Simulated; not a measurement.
# InTe: single-point calculation

- system: InTe (Fm-3m, 2 atoms in the cell)
- method: DFT, r2SCAN, plane waves, PAW, no spin polarisation

Figures and captions count atoms from 1; the log counts them from 0 in places.

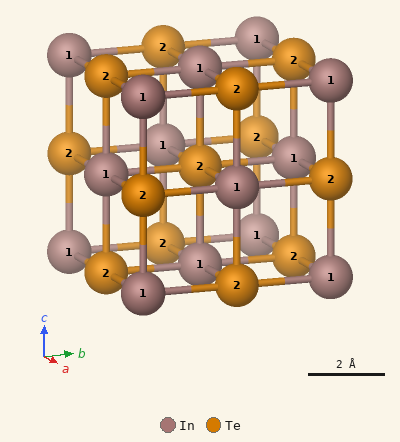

Figure 1. The input geometry (ball-and-stick view of the cell 4 times as large as that of the calculation, set on its symmetry axes, seen slightly off an axis; atoms are numbered from 1 in the order of the input).

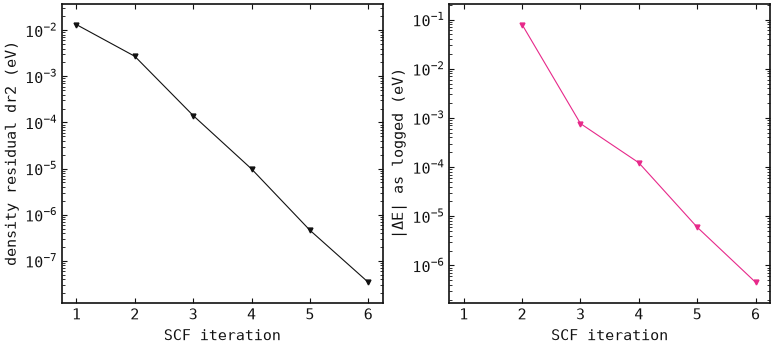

Figure 2. Convergence of the self-consistent field: density residual dr2 and size of the energy change against the SCF iteration. The residual falls at every step.

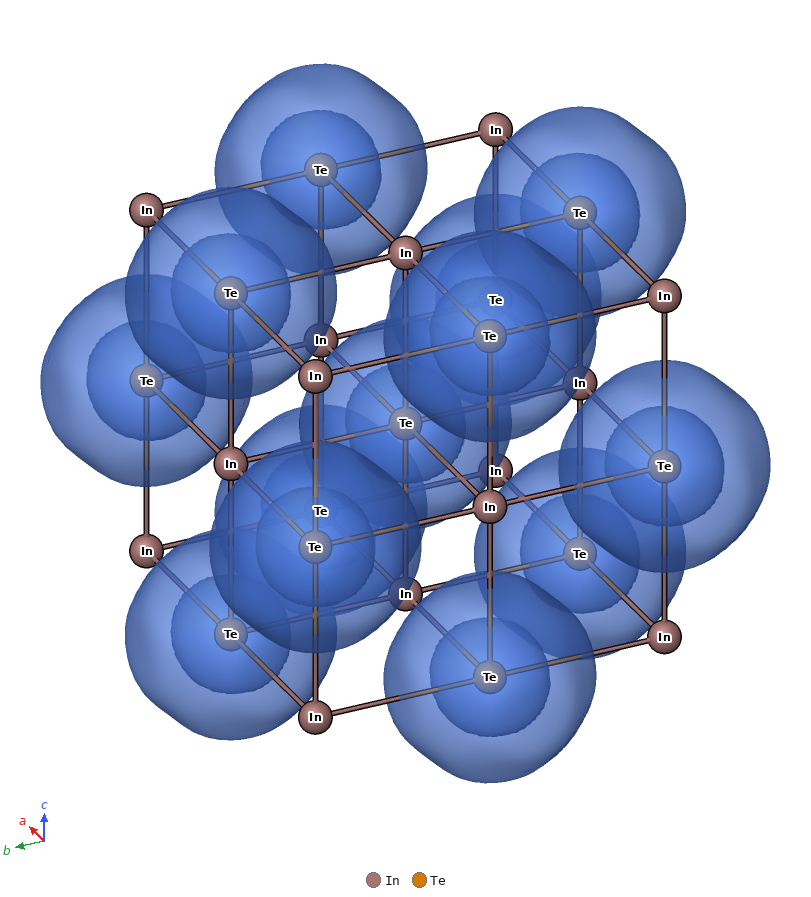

Figure 3. Isosurface of the electron localisation function at 0.45 (blue), seen at an oblique angle. Core shells and regions of very low density are left out. Sticks mark near contacts. The outline is the cell set on symmetry axes. Along the contacts the grid gives the following. In–Te (2.67 Å): the ELF is about 0.55 at the midpoint. The fields are those of the smooth PAW valence density.

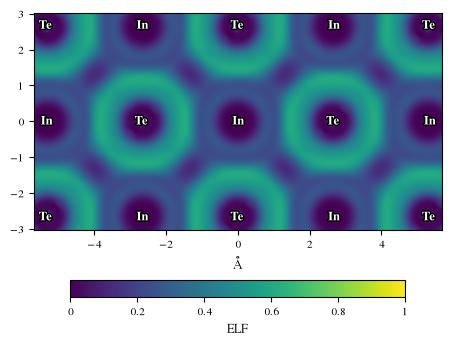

Figure 4. ELF on the (100) plane of the conventional cell. The plane passes through In and Te nuclei. In–Te (2.67 Å): the ELF is about 0.55 at the midpoint.

The input that produced these results follows, with the program's output.

## The input
```yaml
crystal:
  lattice:
    - [0.0, 2.6680164444, 2.6680164444]
    - [2.6680164444, 0.0, 2.6680164444]
    - [2.6680164444, 2.6680164444, 0.0]
  atoms:
    - { symbol: In, position: [0.0, 0.0, 0.0] }
    - { symbol: Te, position: [0.5, 0.5, 0.5] }
kpoints:
  mp_grid: { grid: [10, 10, 10] }
  band_path:
    path:
      - [0.0, 0.0, 0.0]
      - [0.5, 0.0, 0.5]
      - [0.625, 0.25, 0.625]
      - [0.375, 0.375, 0.75]
      - [0.0, 0.0, 0.0]
      - [0.5, 0.5, 0.5]
      - [0.5, 0.25, 0.75]
      - [0.5, 0.0, 0.5]
    npoints: 6
scf:
  occupations: { method: fermi_dirac, width: 0.05 }
  mixing: { preconditioner: resta }
hamiltonian:
  xc: r2scan
  pseudopotentials: { kind: paw }
output:
  forces: true
  stress: true
  eigenvalues: true
  efg: { contact_densities: true }
  populations: true
  write_density: true
  write_potential: true
  elf: true
  volumetric_format: npy
```

Launched with:
```bash
dft run input.yaml --threads 1 --pin off --max-ram 2048MiB --backend cpu --events-out ev --progress --plain --runs-dir out
```

## The program's output
```
In, Te: output.efg is read without spin–orbit coupling, which moves field gradients at and beside such atoms by some per cent and up to a factor of two; PAW files take it under magnetization.noncollinear and magnetization.spin_orbit
Engine: dft, x86_64-unknown-linux-gnu
Pseudopotentials: kind: paw
Pseudopotential: In, paw, valence charge 13, recommended cutoff 500 eV (meta_gga), In.paw
Pseudopotential: Te, paw, valence charge 16, recommended cutoff 500 eV (meta_gga), Te.paw
Functional definition: r2SCAN
  parameter k0 = 0.174
  parameter k1 = 0.065
  parameter a1 = 4.9479
  exchange = r2scan_x(k0 = k0, k1 = k1, a1 = a1)
  correlation = r2scan_c
Crystal: 2 atoms, lattice volume = 37.984 Å³
Basis set: ecut = 500 eV, 941 PW (Γ), exchange–correlation on 120×120×120 points (64 copies of the dense FFT grid, shifted against one another)
Bands: 19, of which v1, the nominal top of the filled ones, is band 15 counted from 1 (14 counted from 0)
Symmetry: 48 space group operations
Space group: Fm-3m (ITA 225), of the structure as read, at distance tolerance 3.4e-5 Å
k-points: 47 of 1000
Non-local potential: In, projectors of the file, l = 0: 2, l = 1: 2, l = 2: 2, l = 3: 2
Non-local potential: Te, projectors of the file, l = 0: 2, l = 1: 2, l = 2: 2, l = 3: 2
PAW form: soft (Blöchl's): semilocal exchange-correlation on the pseudo side does not see the compensation charge
PAW frozen core: In, regenerated for the run's functional (the file was generated under x = pbe(κ = 0.804, μ = 0.2195149727645171), c = pbe(β = 0.06672455060314922))
PAW frozen core: Te, regenerated for the run's functional (the file was generated under x = pbe(κ = 0.804, μ = 0.2195149727645171), c = pbe(β = 0.06672455060314922))
PAW one-centre angular grid: In, 590 points (default); XC on 289 of its mesh's 2783 points in the sphere
PAW one-centre angular grid: Te, 590 points (default); XC on 160 Gauss nodes
Initial density: superposition of atomic densities (neutral atoms: chi_scale 0, normalization atom), corrected by the library's trained network
Initial wavefunctions: pseudopotential atomic-orbital guess
Functional: x = r2scan, c = r2scan; τ floored in thin density (d = 2e-4 eV/Å³)
SCF iter   1: F=—  HF=-12604.369848 eV  |F-HF|=—  |Δ(HF+E_count)|=         —  Δρ=6.57e-3  dr2=1.32e-2  dr2_τ=1.76e-2  ethr=1.77e-3  ⟨swp⟩=5.8  Hψ=4625  notcnv=0
preconditioner: resta → Resta (q_TF=auto, 2.608 Å⁻¹)  ε∞=3.2, the Penn estimate 3.2223554558148124  [insulator: Δε(μ)=0.404 eV  Ē_g=17.617 eV  σ=0.050 eV  W_gap=0.56  ℏωp=26.3 eV]
SCF iter   2: F=—  HF=-12604.448981 eV  |F-HF|=—  |Δ(HF+E_count)|=   7.91e-2  Δρ=2.78e-3  dr2=2.71e-3  dr2_τ=5.95e-5  ethr=4.56e-5  ⟨swp⟩=2.5  Hψ=1948  notcnv=0  defer=6
preconditioner: resta → none: no Penn estimate of ε∞ (the spectrum reads as a metal's), so the residual is mixed unfiltered; type scf.mixing.eps_inf to filter at a value of your own  [metal: Δε(μ)=0.044 eV  Ē_g=17.525 eV  σ=0.050 eV  W_gap=0.22  ℏωp=26.3 eV]
SCF iter   3: F=—  HF=-12604.449747 eV  |F-HF|=—  |Δ(HF+E_count)|=   7.66e-4  Δρ=6.92e-4  dr2=1.41e-4  dr2_τ=8.54e-6  ethr=9.34e-6  ⟨swp⟩=2.0  Hψ=1411  notcnv=0  defer=6
SCF iter   4: F=—  HF=-12604.449868 eV  |F-HF|=—  |Δ(HF+E_count)|=   1.22e-4  Δρ=1.87e-4  dr2=9.80e-6  dr2_τ=1.65e-7  ethr=4.85e-7  ⟨swp⟩=2.6  Hψ=1505  notcnv=0  defer=6
SCF iter   5: F=—  HF=-12604.449874 eV  |F-HF|=—  |Δ(HF+E_count)|=   5.96e-6  Δρ=4.45e-5  dr2=4.60e-7  dr2_τ=1.26e-8  ethr=3.38e-8  ⟨swp⟩=2.4  Hψ=1325  notcnv=0  defer=6
SCF iter   6: F=-12604.449875 eV  HF=-12604.449875 eV  |F-HF|=2.76e-8  |Δ(HF+E_count)|=   4.52e-7  Δρ=1.14e-5  dr2=3.42e-8  dr2_τ=5.29e-10  ethr=3.45e-10  ⟨swp⟩=10.9  Hψ=7018  notcnv=0
SCF 1 converged in 6 iterations: F = -12604.449875 eV  dr2 = 3.42e-8
  greatest PAW one-centre occupation: 0.998 electrons in one spin orbital (limit 2), on the Te atom at site 1 (counted from 0), in its partial waves of l = 2
NSCF: frozen V_eff on 43 k-points
SCF converged after 6 iterations
Free energy (F): -12604.449875 eV
Harris-Foulkes:  -12604.449875 eV  (|F-HF|=2.76e-8)
Internal energy: -12604.441186 eV  (E = F + TS)
E sigma→0 (E₀):  -12604.445531 eV
Entropy (-TS):   -0.008689 eV (-4.344 meV/atom)
Fermi energy:    18.623287 eV
--- Per-component energies (eV) ---
  E_band       = -98.142804
  E_kinetic    = 440.571260
  E_local      = -1659.496423  (includes V_loc(G=0)·N_el)
  E_nonlocal   = 58.837991
  E_hartree    = 989.685356
  E_xc         = -324.953388
  E_vxc        = -230.370785  (∫ρ·V_xc dr)
  E_paw        = -8869.497982  (= ΣΔE_a)
  E_vpaw       = -701.572659  (= ΣTr[D̂ρ^β])
  E_aug_tail   = -0.000033  (compensation charges beyond the density's cutoff)
  E_vtau       = 14.519500  (kinetic-family band-sum trace: ∫τ·v_τ [+ j·A + Jᵃ·Aᵃ] dr)
  E_ewald      = -3240.838369
  E_core_change = 1.250401  (= ΣΔE_core)
  E_smearing   = -0.008689  (= −TS)
  E_closure    = 0.000000  (closes the sum)
  Σ components = -12604.449875   (vs F -12604.449875, Δ=0.00e0)
--- Forces (eV/Å), atoms counted from 1 ---
  atom   1  In    -0.00000000     0.00000000    -0.00000000
  atom   2  Te     0.00000000     0.00000000     0.00000000
  max |Σ_I F_I| component: 3.23e-29 eV/Å
--- Stress (GPa, compression-positive) ---
       66.641579       0.000000       0.000000
        0.000000      66.641579      -0.000000
       -0.000000       0.000000      66.641579
  P = ⅓ Tr σ = 66.6416 GPa (666.416 kbar)
--- PAW observables at the nuclei: V_zz in 10²¹ V/m², potentials from the cell's mean, atoms counted from 1 ---
  atom   1  In V_zz =    -0.000000   η = 0.0000   by run symmetry: forbidden
            electrostatic potential = -7948.879388 V   contact ρ = 1132331.916250 e/Å³
  atom   2  Te V_zz =    -0.000000   η = 0.0000   by run symmetry: forbidden
            electrostatic potential = -8657.971548 V   contact ρ = 1467816.694982 e/Å³
--- Band table (eV; the first three rows and the last of 47) ---
  k-point 0: bands = ["-21.1108", "-21.1108", "-21.0746", "-21.0746", "-21.0746", "0.8644", "1.5197", "1.5197", "1.5826", "1.5826", "1.5826", "15.3951", "15.3951", "15.3951", "19.3907", "23.6576", "23.6576", "23.6576", "24.3205"]
  k-point 1: bands = ["-21.1103", "-21.1103", "-21.0742", "-21.0738", "-21.0738", "1.0208", "1.5009", "1.5009", "1.5796", "1.5917", "1.5917", "14.2017", "15.4392", "15.4392", "20.2207", "22.7540", "23.4759", "23.4759", "24.3198"]
  k-point 2: bands = ["-21.1088", "-21.1088", "-21.0732", "-21.0715", "-21.0715", "1.4296", "1.4473", "1.4473", "1.6205", "1.6205", "1.6235", "12.0828", "15.5755", "15.5755", "20.4524", "22.1499", "22.1499", "22.9597", "24.2709"]
  k-point 46: bands = ["-21.1121", "-21.1032", "-21.0723", "-21.0658", "-21.0586", "0.6815", "1.4467", "1.5621", "1.6481", "1.7695", "5.8838", "9.9029", "10.2545", "10.8834", "18.6068", "22.3217", "22.5232", "24.8765", "29.4522"]
--- Löwdin populations: 2 sites ---
  site symbol       q [e]
     0     In     13.2263
     1     Te     15.6806
  spilling = 0.003212 (of n_electrons = 29.000000)
```

## File populations.tsv
```
# site	symbol	l	j	q
# orbitals = lowdin
# n_electrons = 29.000000
# spilling = 0.003212
0	In	0_5S	-	1.273196
0	In	1_5P	-	1.975401
0	In	2_4D	-	9.977668
1	Te	0_5S	-	1.518058
1	Te	1_5P	-	4.169590
1	Te	2_4D	-	9.992926
```

## File rho_z.tsv
```
# z_ang	rho[e/angstrom^3]
# format = dft-planar-average/11
# lattice	0.000000000	2.668016444	2.668016444
# lattice	2.668016444	0.000000000	2.668016444
# lattice	2.668016444	2.668016444	0.000000000
# sites	2
# site	49	0.000000000	0.000000000	0.000000000
# site	52	2.668016444	2.668016444	2.668016444
0.000000	1.017962e0
0.125772	9.870041e-1
0.251543	9.025029e-1
0.377315	7.855756e-1
0.503086	6.617287e-1
0.628858	5.529418e-1
0.754629	4.726548e-1
0.880401	4.279369e-1
1.006172	4.269539e-1
1.131944	4.799720e-1
1.257715	5.911647e-1
1.383487	7.509874e-1
1.509258	9.345085e-1
1.635030	1.105848e0
1.760801	1.227669e0
1.886573	1.271795e0
2.012344	1.227669e0
2.138116	1.105848e0
2.263887	9.345085e-1
2.389659	7.509874e-1
2.515430	5.911647e-1
2.641202	4.799720e-1
2.766973	4.269539e-1
2.892745	4.279369e-1
3.018516	4.726548e-1
3.144288	5.529418e-1
3.270059	6.617287e-1
3.395831	7.855756e-1
3.521602	9.025029e-1
3.647374	9.870041e-1
```

## File v_z.tsv
```
# z_ang	v_es[eV]	v_tot[eV]
# format = dft-planar-average/11
# xc	r2scan
# density_cutoff_ev	2000
# datasets	In=:simpson_from_first_knot:soft:shift=0	Te=:simpson_from_first_knot:soft:shift=0
# lattice	0.000000000	2.668016444	2.668016444
# lattice	2.668016444	0.000000000	2.668016444
# lattice	2.668016444	2.668016444	0.000000000
# sites	2
# site	49	0.000000000	0.000000000	0.000000000
# site	52	2.668016444	2.668016444	2.668016444
0.000000	7.615455e0	-5.472933e0
0.125772	7.682386e0	-5.410588e0
0.251543	7.882539e0	-5.189780e0
0.377315	8.209043e0	-4.796645e0
0.503086	8.605087e0	-4.260456e0
0.628858	8.935221e0	-3.679958e0
0.754629	9.170949e0	-3.196786e0
0.880401	9.458944e0	-2.763804e0
1.006172	9.959207e0	-2.180979e0
1.131944	1.072148e1	-1.435462e0
1.257715	1.169649e1	-5.986067e-1
1.383487	1.283355e1	4.194416e-1
1.509258	1.406556e1	1.607383e0
1.635030	1.520874e1	2.713992e0
1.760801	1.602447e1	3.501479e0
1.886573	1.632127e1	3.793583e0
2.012344	1.602447e1	3.501479e0
2.138116	1.520874e1	2.713992e0
2.263887	1.406556e1	1.607383e0
2.389659	1.283355e1	4.194416e-1
2.515430	1.169649e1	-5.986067e-1
2.641202	1.072148e1	-1.435462e0
2.766973	9.959207e0	-2.180979e0
2.892745	9.458944e0	-2.763804e0
3.018516	9.170949e0	-3.196786e0
3.144288	8.935221e0	-3.679958e0
3.270059	8.605087e0	-4.260456e0
3.395831	8.209043e0	-4.796645e0
3.521602	7.882539e0	-5.189780e0
3.647374	7.682386e0	-5.410588e0
```

## Results in brief

| quantity | value |
| --- | --- |
| outcome | converged |
| space group (tolerance 0.01 Å) | Fm-3m (225) |
| electrons treated | 29 |
| free energy | −12604.4499 eV |
| Fermi energy | 18.623 eV |
| pressure | 66.64 GPa |
| largest force (length of the vector) | under 0.001 eV/Å |
| hardware | 1 thread of Intel Xeon @ 2.50GHz (Skylake/Cascade Lake), 64 GiB of memory available, shared host |
| wall time | 10 s |
| peak memory | 0.74 GiB |

## Notes

Settings chosen away from the usual ones: scf.mixing.preconditioner = "resta". Warnings of the run: the field gradients leave out spin–orbit coupling. The cell is under a pressure of 67 GPa at this level, so it is not at its equilibrium volume.
